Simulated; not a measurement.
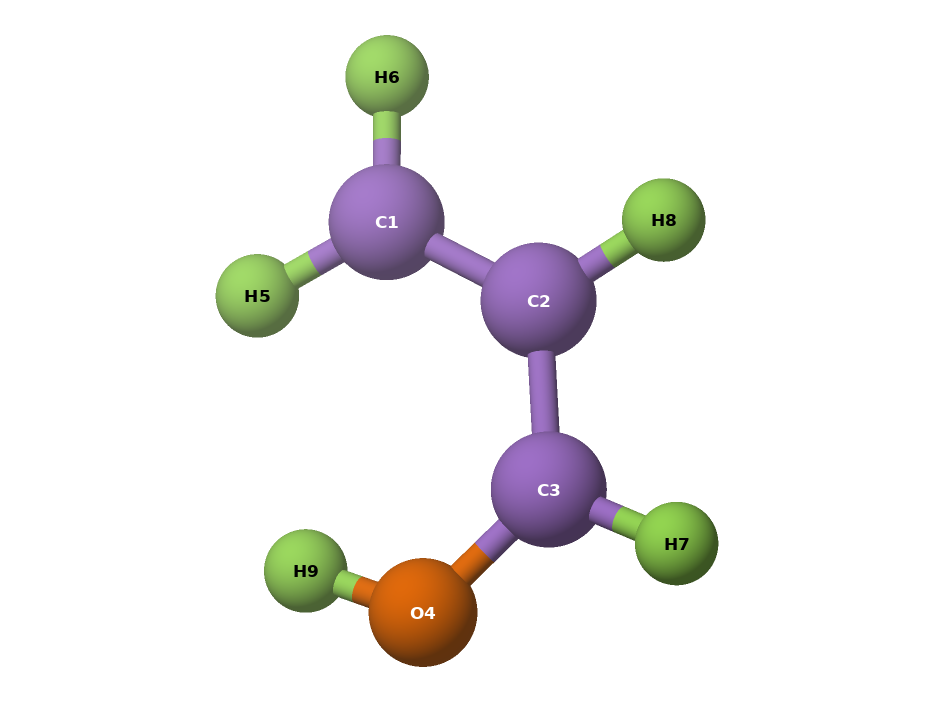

Charge +1, singlet. The geometry was computed by an optimisation with PBE0-D4/def2-TZVP. No frequency run is at hand to confirm it as a minimum.

Give the bond lengths.

```json
{"bond": "C1–C2", "length (Å)": "1.345"}
{"bond": "C1–H5", "length (Å)": "1.087"}
{"bond": "C1–H6", "length (Å)": "1.085"}
{"bond": "C2–C3", "length (Å)": "1.420"}
{"bond": "C2–H8", "length (Å)": "1.084"}
{"bond": "C3–O4", "length (Å)": "1.269"}
{"bond": "C3–H7", "length (Å)": "1.089"}
{"bond": "O4–H9", "length (Å)": "0.974"}
```

The PBE0-D4/def2-TZVP run behind this (9 atoms in its input) took 14 s (wall time) on 2 threads of Arm Neoverse V2. The host was shared, so the time is rough. The program was a development build.
